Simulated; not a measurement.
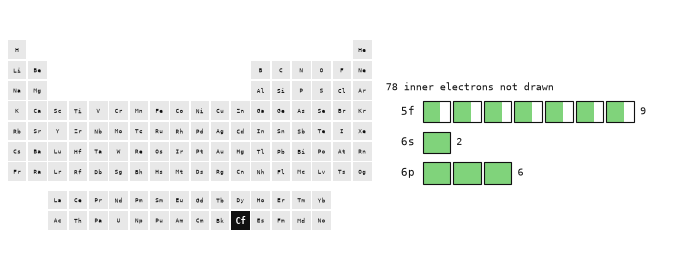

Figure 1. Left, the place of californium in the periodic table; right, the outer shells as the input fills them: a box for each of the 2l + 1 orbitals, shaded by the share of the shell that is filled, with the electron count at the right.

# Atomic calculation, with input and output: Cf³⁺

System: Cf³⁺ (Z = 98, 95 electrons) in the configuration [Rn] 5f9 (5f5/2: 6, 5f7/2: 3).
Method: Dirac Kohn-Sham, PBE, spin-unpolarised, spherical densities, finite nucleus (the in-house radial solver).

### The input
```
Z 98
configuration [Rn] 5f9
relativity Dirac
functional pbe,pbe
spin unpolarised
j_filling energy
nucleus finite rms 5.8435 fm
c 137.035999084
threshold 0.1
max_iterations 95
```

Energies in input and log are in hartree, lengths in bohr (the nuclear radius in fm).

Hardware: 1 thread of Arm Neoverse V1, 23 GiB of memory available, shared host.

The run was one of a batch that the task file lists, launched with:
```bash
python <driver script> task.json out
```

### Output
```
1s1/2   1   2.0000       -4966.15146663
2s1/2   1   2.0000        -951.35431639
2p1/2   1   2.0000        -920.73387484
2p3/2   1   4.0000        -727.22081483
3s1/2   1   2.0000        -245.70631460
3p1/2   1   2.0000        -231.42470904
3p3/2   1   4.0000        -186.10269094
3d3/2   1   4.0000        -163.49401035
3d5/2   1   6.0000        -154.65154874
4s1/2   1   2.0000         -65.61338464
4p1/2   1   2.0000         -58.98919054
4p3/2   1   4.0000         -46.80052767
4d3/2   1   4.0000         -36.28877715
4d5/2   1   6.0000         -34.10085025
4f5/2   1   6.0000         -20.25345511
4f7/2   1   8.0000         -19.65384293
5s1/2   1   2.0000         -15.75533016
5p1/2   1   2.0000         -13.05041777
5p3/2   1   4.0000          -9.95310542
5d3/2   1   4.0000          -5.97959173
5d5/2   1   6.0000          -5.51817158
5f5/2   1   6.0000          -1.22560954
5f7/2   1   3.0000          -1.16200112
6s1/2   1   2.0000          -3.08571810
6p1/2   1   2.0000          -2.27342735
6p3/2   1   4.0000          -1.76541359
Etot -33074.06548533723
Ekin 41980.51335355237
Encl -86643.19442994722
Eh 12126.996818769036
Exc -538.3812277114181
err 0.004672921299232585
it 9
```

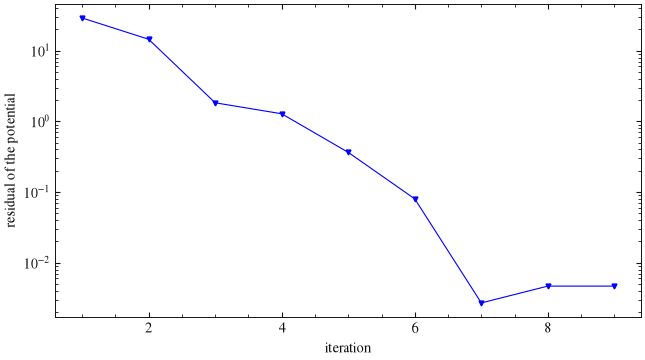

Figure 2. Convergence: residual of the potential against the iteration. The residual falls almost steadily, with no more than small rises or pauses. It goes from 29 to 0.0047 in 9 steps.

### Outcome

| quantity | value |
| --- | --- |
| outcome | converged |
| total energy | −33074.0655 hartree |
| kinetic energy | 41980.5134 hartree |
| electron–nucleus energy | −86643.1944 hartree |
| Hartree energy | 12126.9968 hartree |
| exchange–correlation energy | −538.381228 hartree |
| radius at density 0.001 e/bohr³ | 3.39 bohr |
| SCF iterations | 9 |

### What is odd here

A numerical setting was moved from its usual value: convergence threshold tolx = 0.1. The program ran to the end, and its total energy equals that of the same run with the usual input (−33074.06549 hartree) within 10⁻⁵ hartree, so the oddity leaves no trace in it.

Timing: of two timed runs behind this, the shorter needed 0.16 s of wall time and the longer 0.21 s, on one thread of Arm Neoverse V1. The machines were shared, so the times are rough.
